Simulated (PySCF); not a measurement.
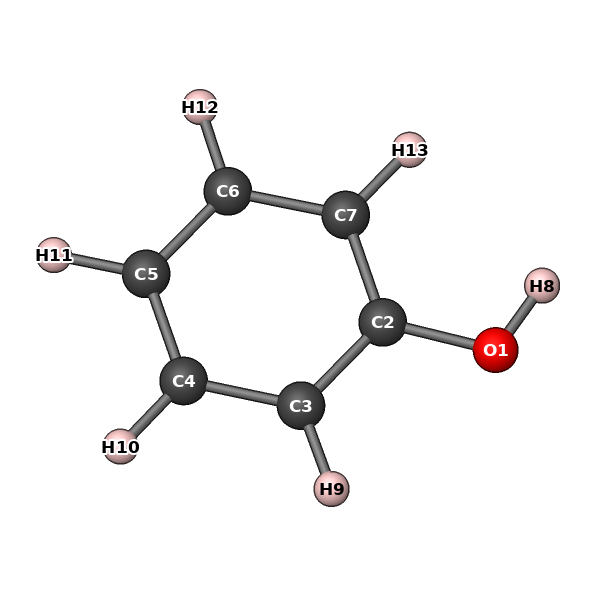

The questions are on isotropic NMR shieldings of the H atoms. The geometry was computed by an optimisation with PBE0-D3(BJ)/def2-SVP. No frequency run is at hand to confirm it as a minimum. Properties computed with GIAO PBE0/pcSseg-0 NMR shielding, non-relativistic, gas phase (PySCF 2.14.0).

Give the isotropic NMR shieldings of the H atoms atom by atom.

| atom | σ (ppm) |
| --- | --- |
| H8 | 29.60 |
| H9 | 25.81 |
| H10 | 25.49 |
| H11 | 25.98 |
| H12 | 25.63 |
| H13 | 26.68 |

Time and hardware: the PBE0/pcSseg-0 NMR shielding run behind this (13 atoms in its input) took 5.8 s of wall time on one thread (processor not recorded).
